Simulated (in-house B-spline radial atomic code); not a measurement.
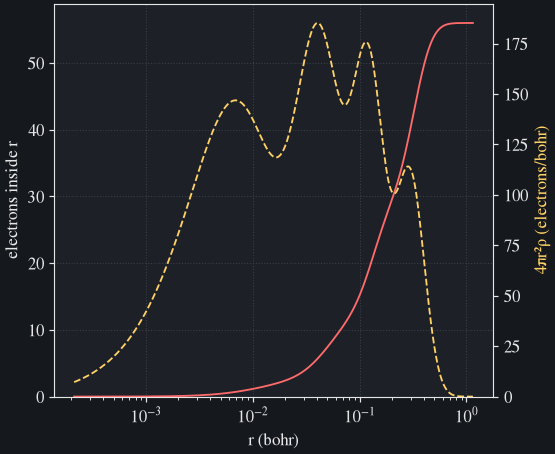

System: the plutonium ion Pu³⁸⁺, configuration [Kr] 4d10 4f10 (high spin). All numbers are computed, not measured: scalar-relativistic (spin-free one-electron X2C) AM05, spin-polarised, spherical fractional occupations, Fermi nucleus, basis-set limit (an in-house B-spline radial code). Radial functions and radii carry no picture-change correction.

```
Z = 94
electrons = 56.0
configuration = [Kr] 4d10 4f10
hamiltonian = x2c
method = am05
spin_polarised = True
nucleus = fermi
rms_radius = 5.8948
mass_number = 244
atomic_mass = 244.064204401
speed_of_light = 137.035999084
```

The plot shows the number of electrons inside radius r (solid) and the radial density 4πr²ρ (dashed).

Read the plot.

The count levels off at 56 electrons. Half of them lie within 0.186 bohr, 90 % within 0.412 bohr and 99 % within 0.591 bohr. The radial density has minima at 0.017, 0.073 and 0.21 bohr, where the count stands at 2.0, 10.9 and 30.5; these part the shells that the density resolves.

Run time: the run behind this took 0.6 s of wall time on one thread (processor not recorded).
